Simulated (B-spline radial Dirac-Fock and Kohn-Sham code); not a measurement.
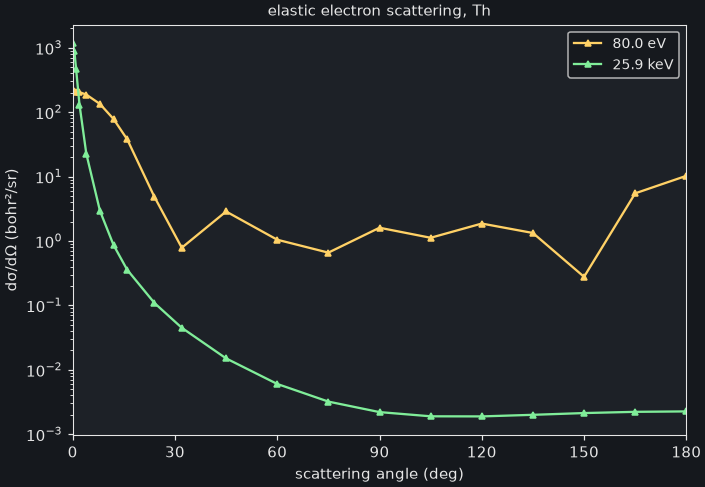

Fig. 1. Differential cross section for elastic electron scattering against angle at 80.0 eV and 25.9 keV, computed at the marked angles. The figure is for neutral thorium. The calculation used Dirac partial waves in the static Dirac–Fock field with Furness–McCarthy exchange, no polarisation or absorption (a B-spline radial atomic code).

Describe what the figure shows.

At 80.0 eV the cross section is 210 bohr²/sr at 0°, 1.6 at 90° and 10 at 180°, with minima near 32°, 75°, 105° and 150°; the integral is 47.4 bohr². At 25.9 keV the cross section is 1170 bohr²/sr at 0°, 0.0022 at 90° and 0.0023 at 180°, with a minimum near 120°; the integral is 2.68 bohr². The model is rough under about 200 eV.
